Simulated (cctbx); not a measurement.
# Structure factors of Cu₃Ge: free atoms against the crystal

Cu₃Ge (space group Pmmn, No. 59); a = 4.238 Å, b = 5.342 Å and c = 4.597 Å. Static structure factors of the conventional cell, from a density by PBE in GPAW (a 450 eV cutoff and 6 × 5 × 5 k-points), are set against those of free spherical atoms at the same places. The geometry is the one relaxed with PBE.

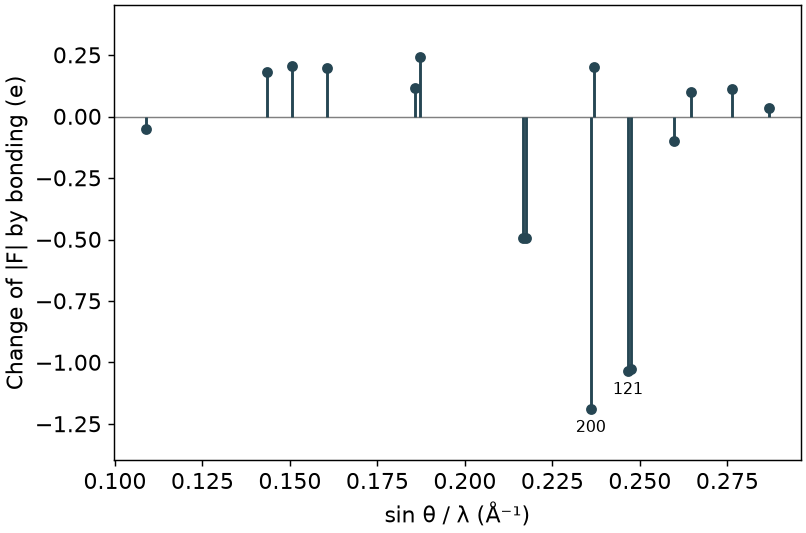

Among the reflections shown the largest change is on 200: |F| goes from 180.78 to 179.59 e, a change of −0.7 %.

| reflection | d (Å) | free atoms (e) | crystal (e) | change (e) |
| --- | --- | --- | --- | --- |
| 001 | 4.597 | 1.17 | 1.12 | −0.051 |
| 011 | 3.484 | 6.25 | 6.43 | 0.181 |
| 110 | 3.320 | 3.04 | 3.25 | 0.207 |
| 101 | 3.116 | 5.74 | 5.93 | 0.199 |
| 111 | 2.691 | 1.07 | 1.19 | 0.118 |
| 020 | 2.671 | 4.38 | 4.63 | 0.244 |
| 021 | 2.309 | 92.35 | 91.85 | −0.495 |
| 002 | 2.298 | 94.73 | 94.24 | −0.494 |

The run says nothing on whether this crystal structure is the stable one.

Values given without a source come from calculations.

Wall times in the study that this comes from, which may hold more runs than are used here (Cu3Ge), on shared hosts:

| program | run | level | atoms | k-mesh | cutoff | hardware | wall time |
| --- | --- | --- | --- | --- | --- | --- | --- |
| GPAW | SCF and density | PBE | 8 | 6×5×5 | 450 eV | 4 MPI ranks of Arm Neoverse V1 | 32 s |
| cctbx | structure factors | – | – | – | – | 1 thread of Arm Neoverse V1 | 0.31 s |

Each time is that of one step. Some steps read the files of earlier runs, which need not all be listed here.
